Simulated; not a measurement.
# Band structure of bismuthene, 1 layers

Bismuthene, 1 layers; a = 4.340 Å in the plane. The bands below were computed with PBE and spin–orbit coupling (a plane-wave cutoff of 420 eV and 12 × 12 × 1 k-points). Zero is the top of the valence band.

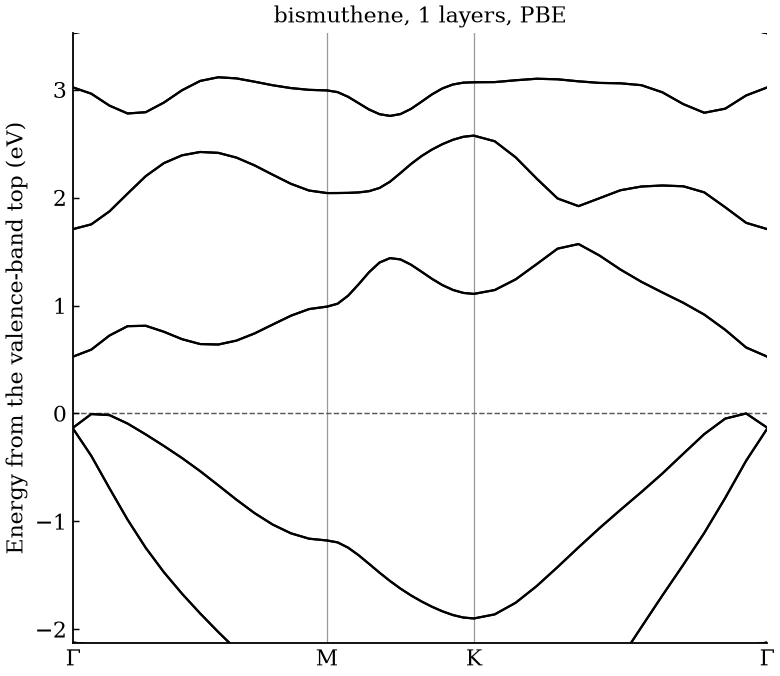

**Where on the path does the valence band peak?** Between Γ and K (about 7 % of the way from Γ). Another maximum, between Γ and M (about 7 % of the way from Γ), lies only 6 meV lower.

**Where does the lowest empty state lie?** At Γ.

**Is the gap on this path direct, and how large is it?** Indirect, 0.53 eV; the smallest vertical gap is 0.60 eV.

Gaps from PBE tend to fall short of measured ones, often by a third or more.

The run (SCF and bands, PBE, spin-orbit, Bi, 2 atoms, k-mesh 12×12×1, cutoff 420 eV) took 95 s on 2 threads of Arm Neoverse V2, shared host.
